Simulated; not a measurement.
# Work function of four layers of 1T-VO₂

Four layers of 1T-VO₂ between vacuum on both sides (PBE-D3(BJ), 18 × 18 k-points in the plane). The curve is the electrostatic potential energy of an electron, averaged over planes parallel to the surface; zero is the Fermi level.

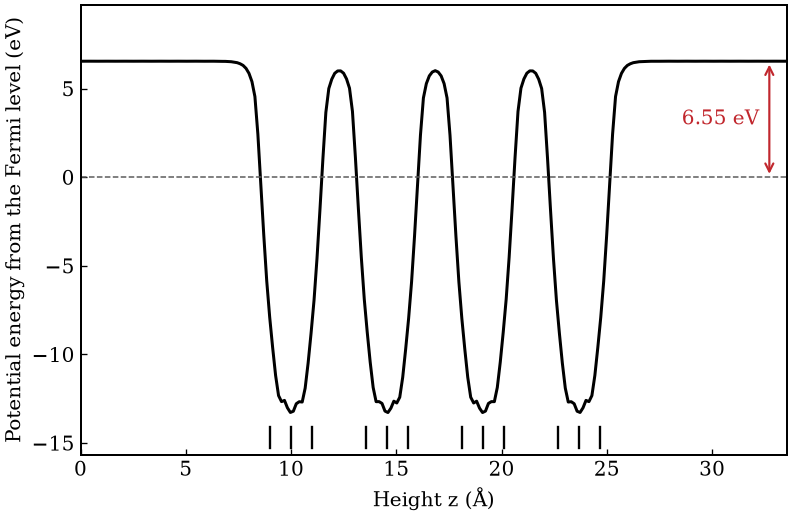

Away from the layers the potential is flat, and its height above the Fermi level is the work function: 6.55 eV on both faces. The ticks at the foot mark the 12 atomic layers, 15.7 Å from the first to the last. Near the atoms the curve depends on how their cores are smoothed; only its flat parts count here. The sheet is a model: the run doesn't tell whether it can be made.

Values given without a source come from calculations.

Run time: 99 s on 4 threads of Arm Neoverse V2, shared host (SCF, bands and DOS, PBE-D3(BJ), spin-polarised, VO2, 12 atoms, k-mesh 18×18×1, cutoff 420 eV).
